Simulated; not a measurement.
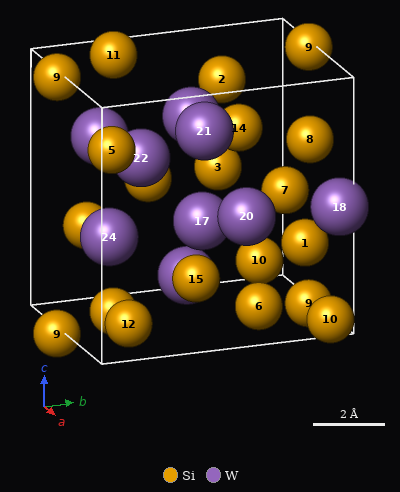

Fig. 1: The input geometry (spheres-only view of the cell of the calculation, seen slightly off an axis; atoms are numbered from 1 in the order of the input). An atom can appear more than once, as a periodic image.

# Run report: W₃Si₅, single-point calculation (part 1 of 2)

- system: W₃Si₅ (disordered cell, 24 atoms in the cell)
- method: DFT PBE, scalar-relativistic, plane waves, PAW, no spin polarisation

It belongs to a series of runs on one base structure; here: last frame at 2550 K on a finer mesh. Figures and captions count atoms from 1; the log counts them from 0 in places.

The input:
```yaml
crystal:
  lattice:
    - [7.204199, -0.081882, 0.007051]
    - [-0.081882, 7.490234, 0.162359]
    - [0.007051, 0.162359, 7.495186]
  atoms:
    - { symbol: Si, position: [0.7075938963, 0.8894771314, 0.3014159888] }
    - { symbol: Si, position: [0.0683876722, 0.7397370082, 0.8087336763] }
    - { symbol: Si, position: [0.1996399276, 0.6870979158, 0.5051560776] }
    - { symbol: Si, position: [0.1233499862, 0.1873188163, 0.316912317] }
    - { symbol: Si, position: [0.926219668, 0.059247062, 0.8110541694] }
    - { symbol: Si, position: [0.6330134505, 0.7273552097, 0.0555355698] }
    - { symbol: Si, position: [0.3674383953, 0.9066846143, 0.4259743556] }
    - { symbol: Si, position: [0.5591020725, 0.9510906182, 0.6627830701] }
    - { symbol: Si, position: [0.389757066, 0.9938772334, 0.9794893509] }
    - { symbol: Si, position: [0.0257961632, 0.9008826026, 0.0739651121] }
    - { symbol: Si, position: [0.2376664349, 0.2609843161, 0.9998211505] }
    - { symbol: Si, position: [0.6592407363, 0.2028481286, 0.0557405468] }
    - { symbol: Si, position: [0.1346655298, 0.4271720647, 0.4752953898] }
    - { symbol: Si, position: [0.6838397272, 0.6331487536, 0.7747056109] }
    - { symbol: Si, position: [0.8730518523, 0.4105015221, 0.256249874] }
    - { symbol: W, position: [0.1913166194, 0.5654333708, 0.0932834635] }
    - { symbol: W, position: [0.4705979608, 0.5480337355, 0.3721108657] }
    - { symbol: W, position: [0.9578205361, 0.9565573905, 0.4909990839] }
    - { symbol: W, position: [0.3449766776, 0.5406431609, 0.7531405507] }
    - { symbol: W, position: [0.8685443831, 0.6123989816, 0.4732360435] }
    - { symbol: W, position: [0.9622224511, 0.4178767293, 0.851016613] }
    - { symbol: W, position: [0.6660173253, 0.2500673236, 0.6986393067] }
    - { symbol: W, position: [0.2825742971, 0.194034031, 0.7000952427] }
    - { symbol: W, position: [0.5036418812, 0.1694727944, 0.3619790858] }
basis:
  ecutwfc: 420
kpoints:
  mp_grid: { grid: [3, 3, 3] }
hamiltonian:
  xc: pbe
scf:
  occupations: { method: fermi_dirac, width: 0.2197 }
output:
  forces: true
  stress: true
  eigenvalues: true
  populations: true
  write_density: true
  write_potential: true
  elf: true
  volumetric_format: npy
```

Launch command:
```bash
dft run input.yaml --threads 2 --pin off --max-ram 5120MiB --backend cpu --events-out ev --progress --plain --runs-dir out
```

Log:
```
band count auto-derived: 123 (N_el = 186.0; filled up to band 93; 117 by the electrons, moments and atoms)
Engine: dft, x86_64-unknown-linux-gnu
Pseudopotentials: kind: paw
Pseudopotential: Si, paw, valence charge 4, recommended cutoff 420 eV (normal), Si.paw
Pseudopotential: W, paw, valence charge 14, recommended cutoff 420 eV (normal), W.paw
Functional definition: PBE
  parameter kappa = 0.804
  parameter beta = 0.06672455060314922
  exchange = pbe_x(kappa = kappa, mu = beta*pi^2/3)
  correlation = pbe_c(beta = beta)
Crystal: 24 atoms, lattice volume = 404.208 Å³
Basis set: ecut = 420 eV, 7905 PW (Γ), exchange–correlation on 100×108×108 points (8 copies of the dense FFT grid, shifted against one another)
Bands: 123, of which v1, the nominal top of the filled ones, is band 93 counted from 1 (92 counted from 0)
Symmetry: 1 space group operations
Space group: P1 (ITA 1), of the structure as read, at distance tolerance 7.4e-5 Å
k-points: 14 of 27 (time reversal used)
Non-local potential: Si, projectors of the file, l = 0: 2, l = 1: 2, l = 2: 2
Non-local potential: W, projectors of the file, l = 0: 3, l = 1: 2, l = 2: 2, l = 3: 1
PAW form: soft (Blöchl's): semilocal exchange-correlation on the pseudo side does not see the compensation charge
PAW one-centre angular grid: Si, 110 points (default); XC on 64 Gauss nodes
PAW one-centre angular grid: W, 590 points (default); XC on 64 Gauss nodes
Initial density: superposition of atomic densities (neutral atoms: chi_scale 0, normalization atom), corrected by the library's trained network
Initial wavefunctions: pseudopotential atomic-orbital guess
Functional: x = pbe(κ = 0.804, μ = 0.2195149727645171), c = pbe(β = 0.06672455060314922)
SCF iter   1: F=—  HF=-102984.130826 eV  |F-HF|=—  |Δ(HF+E_count)|=         —  Δρ=6.36e-3  dr2=2.69e-1  ethr=1.77e-3  ⟨swp⟩=6.2  Hψ=7423  notcnv=0
preconditioner: auto → Kerker (q_TF=auto, 2.397 Å⁻¹)  [metal: Δε(μ)=0.003 eV  Ē_g=6.210 eV  σ=0.220 eV  W_gap=0.00  n_scr=84 (ndim 8)  ℏωp=19.7 eV  f_vac=0.000  D(μ)=16.19/eV (n_scr^D=138)]
SCF iter   2: F=—  HF=-102984.112897 eV  |F-HF|=—  |Δ(HF+E_count)|=   1.79e-2  Δρ=3.60e-3  dr2=9.11e-2  ethr=1.45e-4  ⟨swp⟩=1.0  Hψ=1988  notcnv=0
SCF iter   3: F=—  HF=-102984.104026 eV  |F-HF|=—  |Δ(HF+E_count)|=   8.87e-3  Δρ=5.44e-4  dr2=2.03e-3  ethr=4.90e-5  ⟨swp⟩=2.7  Hψ=2495  notcnv=0
SCF iter   4: F=—  HF=-102984.103859 eV  |F-HF|=—  |Δ(HF+E_count)|=   1.67e-4  Δρ=2.21e-4  dr2=3.41e-4  ethr=1.09e-6  ⟨swp⟩=1.3  Hψ=1991  notcnv=0
SCF iter   5: F=—  HF=-102984.103831 eV  |F-HF|=—  |Δ(HF+E_count)|=   2.75e-5  Δρ=3.85e-5  dr2=9.76e-6  ethr=1.83e-7  ⟨swp⟩=2.5  Hψ=2613  notcnv=0
SCF iter   6: F=—  HF=-102984.102754 eV  |F-HF|=—  |Δ(HF+E_count)|=   1.08e-3  Δρ=1.06e-5  dr2=9.03e-7  ethr=5.25e-9  ⟨swp⟩=2.1  Hψ=2490  notcnv=0
SCF iter   7: F=-102984.102754 eV  HF=-102984.102754 eV  |F-HF|=1.32e-8  |Δ(HF+E_count)|=   2.48e-8  Δρ=2.39e-6  dr2=4.29e-8  ethr=5.38e-11  ⟨swp⟩=12.1  Hψ=12808  notcnv=0
SCF 1 converged in 7 iterations: F = -102984.102754 eV  dr2 = 4.29e-8
  greatest PAW one-centre occupation: 1.000 electrons in one spin orbital (limit 2), on the W atom at site 15 (counted from 0), in its partial waves of l = 0
SCF converged after 7 iterations
Free energy (F): -102984.102754 eV
Harris-Foulkes:  -102984.102754 eV  (|F-HF|=1.32e-8)
Internal energy: -102981.520136 eV  (E = F + TS)
E sigma→0 (E₀):  -102982.811445 eV
Entropy (-TS):   -2.582618 eV (-107.609 meV/atom)
Fermi energy:    13.067598 eV
--- Per-component energies (eV) ---
  E_band       = -1443.468455
  E_kinetic    = 4667.555098
  E_local      = -11976.807099  (includes V_loc(G=0)·N_el)
  E_nonlocal   = 405.455753
  E_hartree    = 4737.228100
  E_xc         = -3230.414354
  E_vxc        = -2850.793720  (∫ρ·V_xc dr)
  E_paw        = -84754.375306  (= ΣΔE_a)
  E_vpaw       = -1163.338305  (= ΣTr[D̂ρ^β])
  E_aug_tail   = -0.000441  (compensation charges beyond the density's cutoff)
  E_ewald      = -12830.161887
  E_smearing   = -2.582618  (= −TS)
  E_closure    = -0.000000  (closes the sum)
  Σ components = -102984.102754   (vs F -102984.102754, Δ=0.00e0)
--- Forces (eV/Å), atoms counted from 1 ---
  atom   1  Si    -1.13920155    -0.06511430    -0.57581023
  atom   2  Si    -0.17456536     0.04525949    -1.23058428
  atom   3  Si    -1.60660916     4.32426400     0.44661062
  atom   4  Si     1.55695236    -1.68956501    -1.35970610
  atom   5  Si     1.01487939     0.64203551    -0.34477367
  atom   6  Si    -1.81568641    -0.36194231     0.64038147
  atom   7  Si    -1.02106374    -0.42894843    -1.47980357
  atom   8  Si     0.47320917    -0.95741129     0.85147938
  atom   9  Si     0.38615932    -1.33495230    -0.10603406
  atom  10  Si     0.21521185     0.06106915     1.65070709
  atom  11  Si    -0.12897549     1.05888615     1.64916980
  atom  12  Si     0.63527900     0.97720268    -0.68737560
  atom  13  Si    -0.21658798    -4.09546500     1.06264454
  atom  14  Si     0.19242370    -1.14530985    -1.36199349
  atom  15  Si    -0.73145064    -1.92299577    -3.09572489
  atom  16  W      0.15639937     1.49975368     0.41998256
  atom  17  W      1.62870798    -0.25488274    -0.61911071
  atom  18  W      1.18012765    -0.64465546     1.96962351
  atom  19  W      0.95184962    -1.71947386     1.64157824
  atom  20  W     -2.31310519     1.72986406     3.16075985
  atom  21  W     -0.60509085    -0.47366864     0.42483863
  atom  22  W     -0.52873565     2.18347299     0.40487892
  atom  23  W     -0.65967784    -0.23691436    -2.26212054
  atom  24  W      2.54958796     2.80946982    -1.19960097
  max |Σ_I F_I| component: 3.75e-5 eV/Å
--- Stress (GPa, compression-positive) ---
       -1.303897       4.739663       1.762700
        4.739663       6.926894       5.230818
        1.762700       5.230818      -3.947331
  P = ⅓ Tr σ = 0.5586 GPa (5.586 kbar)
--- Band table (eV; the first three rows and the last of 14) ---
  k-point 0: bands = ["-61.0475", "-60.9359", "-60.8200", "-60.7410", "-60.6949", "-60.6654", "-60.6567", "-60.6393", "-60.4229", "-25.5067", "-25.3898", "-25.3403", "-25.2805", "-25.2526", "-25.2449", "-25.2347", "-25.1801", "-25.1530", "-25.1376", "-25.0918", "-25.0834", "-25.0416", "-25.0318", "-25.0062", "-24.9824", "-24.9454", "-24.9355", "-24.9004", "-24.8806", "-24.8417", "-24.8096", "-24.8044", "-24.7587", "-24.6988", "-24.6310", "-24.5342", "0.3608", "1.7584", "2.2956", "2.6790", "3.2056", "3.7007", "3.9238", "4.4666", "4.7806", "5.2235", "5.4839", "5.7491", "6.2573", "6.4327", "6.8948", "7.0475", "7.3305", "7.5713", "7.5977", "7.8288", "8.3672", "8.5121", "8.6353", "8.8037", "8.8559", "9.0887", "9.1996", "9.3497", "9.4663", "9.7767", "9.8814", "9.9516", "10.1064", "10.2725", "10.4086", "10.5010", "10.7395", "10.8170", "10.9378", "11.0208", "11.1042", "11.2863", "11.4008", "11.5758", "11.6621", "11.6932", "11.8049", "11.9463", "12.0127", "12.1577", "12.2807", "12.3132", "12.5652", "12.6510", "12.7463", "12.9627", "13.0261", "13.0634", "13.1725", "13.4684", "13.5558", "13.6840", "13.9195", "14.0315", "14.1561", "14.1659", "14.2994", "14.3980", "14.6048", "14.6594", "14.7413", "14.7770", "14.9081", "14.9441", "15.1058", "15.3357", "15.3937", "15.4846", "15.7322", "16.0883", "16.1413", "16.2296", "16.3313", "16.4684", "16.7385", "16.8702", "16.9266"]
  k-point 1: bands = ["-61.0475", "-60.9359", "-60.8200", "-60.7410", "-60.6949", "-60.6654", "-60.6567", "-60.6393", "-60.4229", "-25.5105", "-25.3865", "-25.3288", "-25.2851", "-25.2629", "-25.2505", "-25.2312", "-25.1795", "-25.1518", "-25.1413", "-25.0929", "-25.0715", "-25.0420", "-25.0324", "-25.0098", "-24.9705", "-24.9471", "-24.9352", "-24.9025", "-24.8803", "-24.8475", "-24.8099", "-24.8050", "-24.7600", "-24.6981", "-24.6309", "-24.5342", "0.5734", "1.4038", "2.3058", "2.8687", "3.2380", "3.3099", "4.1099", "4.5255", "4.8865", "5.0634", "5.3074", "5.6642", "5.9465", "6.6248", "7.2466", "7.3205", "7.5231", "7.6621", "7.8136", "8.0166", "8.2487", "8.3828", "8.5284", "8.7363", "8.8807", "9.0801", "9.3114", "9.3527", "9.4708", "9.6063", "9.8722", "9.9461", "10.0649", "10.3187", "10.4243", "10.5978", "10.6637", "10.7180", "10.8304", "10.9205", "11.1339", "11.2138", "11.3628", "11.4538", "11.6458", "11.7820", "11.8454", "11.9133", "12.0246", "12.1419", "12.3404", "12.3970", "12.5516", "12.6424", "12.8227", "12.8836", "12.9857", "13.1860", "13.3107", "13.3637", "13.4902", "13.5477", "13.7303", "13.8357", "13.9598", "14.0405", "14.1945", "14.3316", "14.5224", "14.5955", "14.7080", "14.7998", "14.9429", "15.1832", "15.2911", "15.4691", "15.5729", "15.7454", "15.8286", "15.9464", "16.0410", "16.1125", "16.2015", "16.5107", "16.6490", "16.8456", "17.0156"]
```

The PBE single point behind this (24 atoms in its input) took 2.2 min on 2 threads of AMD EPYC (Zen 3), with a peak memory of 1.1 GiB. The host was shared, and the program was a development build.
